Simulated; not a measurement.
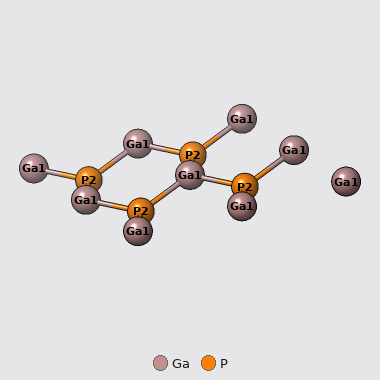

The system is Ag on a two-dimensional sheet of GaP of the honeycomb type (2 atoms of substrate and one adsorbate in a 1 × 1 cell); the picture shows it without the atoms that are moved over the map. Ag is moved over the surface cell; relaxed at each place: the height of the adsorbate's atoms; substrate rigid; the origin of the map has the adsorbate above Ga1. Places are given modulo a cell vector. The map is drawn in real space over the plane of the surface. Grid: 6 × 6 points; 10 points were computed and 26 follow by symmetry. Energies: meV, counted from the lowest grid point. The magnetic moment jumps between some neighbouring points. With one adsorbate in each 1 × 1 cell, its nearest image is 3.9 Å away, so neighbouring adsorbates interact. Theory: DFT PBE+D3(BJ), scalar-relativistic, plane waves, PAW. Settings: cutoff 420 eV, k-mesh 9×9×1, gaussian smearing 0.05 eV, spin-polarised.

Range: position of Ag3 along the first surface vector from 0.000 to 0.833; position of Ag3 along the second surface vector from 0.000 to 0.833.

**What landscape does the calculation give?**

The lowest grid point is at the top site over a surface P atom, (2/6, 4/6) of the cell vectors. The highest grid point, the top site over a surface Ga atom, (0/6, 0/6) of the cell vectors, lies 207 meV above the lowest. At the lowest point the adsorbate has 1 P at 2.55 Å as nearest neighbours, at the highest 1 Ga at 2.68 Å. Its relaxed height above the top atom is 2.15 Å at the lowest and 2.68 Å at the highest point.

| second ↓, first → | 0/6 | 1/6 | 2/6 | 3/6 | 4/6 | 5/6 |
| --- | --- | --- | --- | --- | --- | --- |
| 5/6 | 178 | 86 | 10 | 10 | 86 | 178 |
| 4/6 | 111 | 10 | 0 | 10 | 111 | 174 |
| 3/6 | 63 | 10 | 10 | 63 | 163 | 163 |
| 2/6 | 111 | 86 | 111 | 163 | 175 | 163 |
| 1/6 | 178 | 178 | 174 | 163 | 163 | 174 |
| 0/6 | 207 | 178 | 111 | 63 | 111 | 178 |

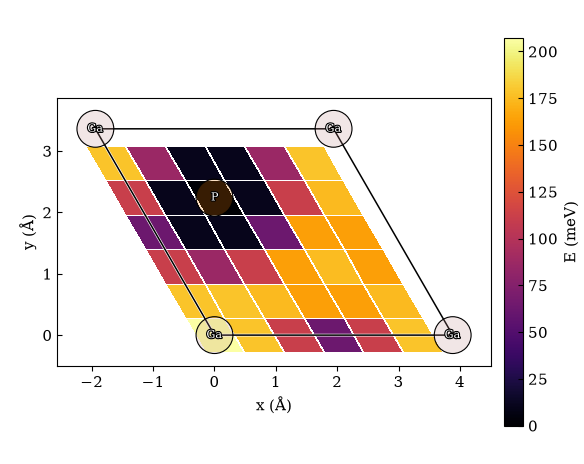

Drawn: one coloured cell a grid point, labelled circles for the atoms of the top layer, the outline of one cell of the plane.

The whole map (10 points run) took 17 min on 1 thread of Intel(R) Xeon(R) Platinum 8259CL CPU @ 2.50GHz (Skylake/Cascade Lake), on a shared host.

PAW datasets: the set soft_1.
